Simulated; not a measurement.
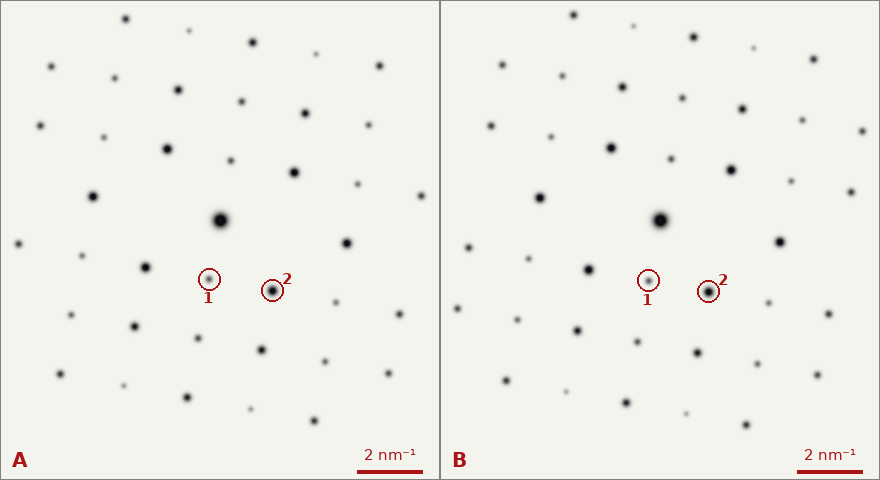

Kinematic electron diffraction patterns (300 kV, B = 0.5 Å², same scale) along [100] of the run's own cell, for the start and the end of one relaxation of SrLi with DFT PBE, scalar-relativistic, plane waves, PAW. k mesh 10×10×10. The start is a generated model structure, and the relaxation ends in the nearest stationary point of its symmetry, not necessarily the ground state. Spot 1 is 0 -1 0 and spot 2 is 0 -1 -1 in both.

Start structure:

```
CELL_PARAMETERS angstrom
3.08844 -4.84702 0.00000
3.08844 4.84702 0.00000
0.00000 0.00000 5.29055
ATOMIC_POSITIONS crystal
Li 0.02757 0.97243 0.25000
Li 0.97243 0.02757 0.75000
Sr 0.67388 0.32612 0.25000
Sr 0.32612 0.67388 0.75000
```

Question: Which pattern belongs to the start structure, and which to the relaxed one?

Answer: B is the start: its cell gives d(1) = 5.209 Å, d(2) = 3.712 Å and an angle of 44.6°. A is the relaxed structure, with d(1) = 5.365 Å (+3.0 %), d(2) = 3.658 Å (-1.4 %) and 47.0°.

Question: Summarise the relaxation behind the change.

Answer: The volume changed by -0.8 % to 39.28 Å³ an atom; with the mean shift removed, the atoms moved by up to 0.12 Å relative to the cell; the space group stayed Cmcm (No. 63); the free energy fell by 7.1 meV an atom. Relaxed cell: a = 5.856 Å, b = 5.856 Å, c = 5.001 Å, α = 90.00°, β = 90.00°, γ = 113.63°.

Cost: the PBE cell relaxation behind this (4 atoms in its input) took 4 min of wall time on one thread of Intel Xeon Platinum 8259CL (Skylake/Cascade Lake), with a peak memory of 0.76 GiB. Command: `dft run input.yaml --threads 1 --pin off --max-ram 2560MiB --backend cpu --events-out ev --progress --plain --runs-dir out`. The host was shared with other jobs. The program was a development build.
